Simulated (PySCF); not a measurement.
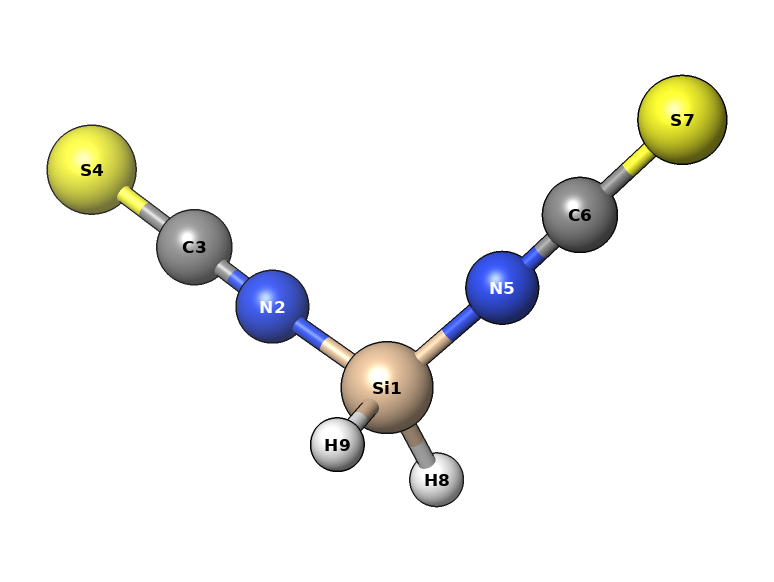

The computed structure is the end point of a PBE0-D3(BJ)/def2-SVP optimisation. No frequency run is at hand to confirm it as a minimum. Method: B3LYP/pcJ-1 indirect spin-spin coupling, non-relativistic, gas phase (PySCF 2.14.0). Isotopes: 13C, 1H, 15N, 33S, 29Si.

Give the spin–spin coupling constants of these pairs, with the number of bonds between them: Si1/H8, N2/C3, N5/C6, C6/S7, Si1/C6, N2/H8, N5/H9, Si1/S4, C3/H9, C3/H8, C6/H8, C6/H9.

```json
{"pair": "Si1, H8", "bonds apart": "1", "J (Hz)": "−298.1"}
{"pair": "N2, C3", "bonds apart": "1", "J (Hz)": "−47.9"}
{"pair": "N5, C6", "bonds apart": "1", "J (Hz)": "−47.9"}
{"pair": "C6, S7", "bonds apart": "1", "J (Hz)": "−32.8"}
{"pair": "Si1, C6", "bonds apart": "2", "J (Hz)": "−12.9"}
{"pair": "N2, H8", "bonds apart": "2", "J (Hz)": "−8.8"}
{"pair": "N5, H9", "bonds apart": "2", "J (Hz)": "−8.8"}
{"pair": "Si1, S4", "bonds apart": "3", "J (Hz)": "−0.8"}
{"pair": "C3, H9", "bonds apart": "3", "J (Hz)": "3.3"}
{"pair": "C3, H8", "bonds apart": "3", "J (Hz)": "3.3"}
{"pair": "C6, H8", "bonds apart": "3", "J (Hz)": "3.3"}
{"pair": "C6, H9", "bonds apart": "3", "J (Hz)": "3.3"}
```

Time and hardware: the B3LYP/pcJ-1 indirect spin-spin coupling run behind this (9 atoms in its input) took 1.7 min of wall time on one thread of Intel Xeon at 2.7 GHz, with a peak memory of 0.97 GiB. The host was shared with other jobs.
